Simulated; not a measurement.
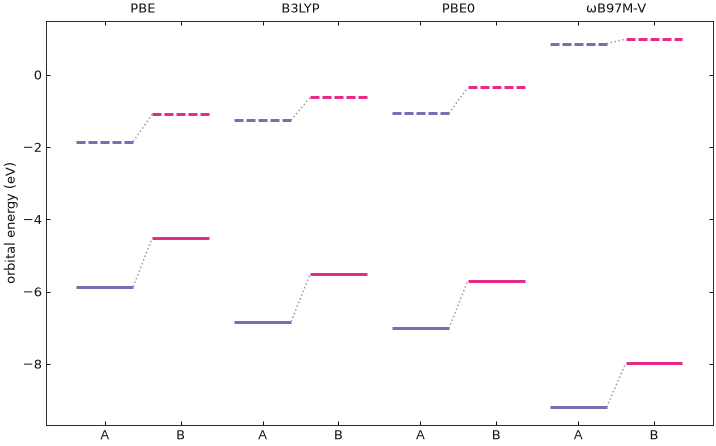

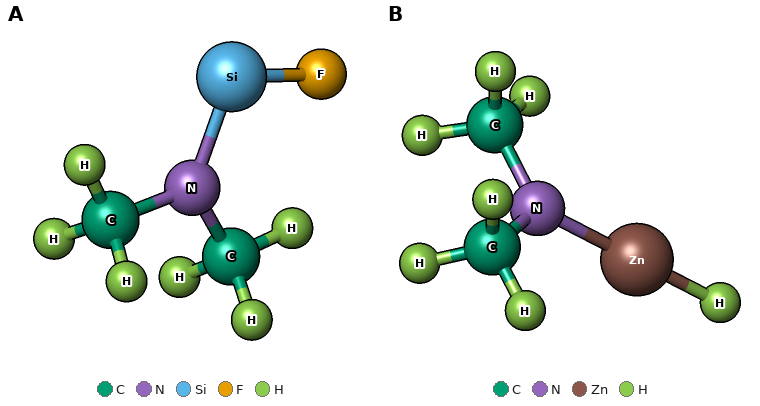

One change: A, C₂H₆FNSi (SMILES CN(C)[Si]F), becomes B, C₂H₇NZn (SMILES C[N](C)[ZnH]). SiF (bound through Si) on N is replaced by ZnH. HOMO (solid) and LUMO (dashed) computed in def2-TZVPP at PBE0-D4/def2-TZVP geometries, both minima by their frequencies, gas phase. Empty levels above zero depend strongly on the basis.

### What does the change do to HOMO and LUMO?

PBE: the HOMO rises by 1.34 eV, the LUMO rises by 0.76 eV, and the separation goes from 4.01 to 3.43 eV. B3LYP: the HOMO rises by 1.30 eV, the LUMO rises by 0.63 eV, and the separation goes from 5.57 to 4.90 eV. PBE0: the HOMO rises by 1.32 eV, the LUMO rises by 0.72 eV, and the separation goes from 5.95 to 5.35 eV. ωB97M-V: the HOMO rises by 1.20 eV, the LUMO rises by 0.13 eV, and the separation goes from 10.05 to 8.98 eV.

### Do the functionals agree on the effect?

They agree on the direction for both levels; the HOMO shift lies between 1.20 and 1.34 eV and the LUMO shift between 0.13 and 0.76 eV, while the separations themselves differ by up to 6.0 eV between functionals.

Caveats: one conformer of each flexible molecule.
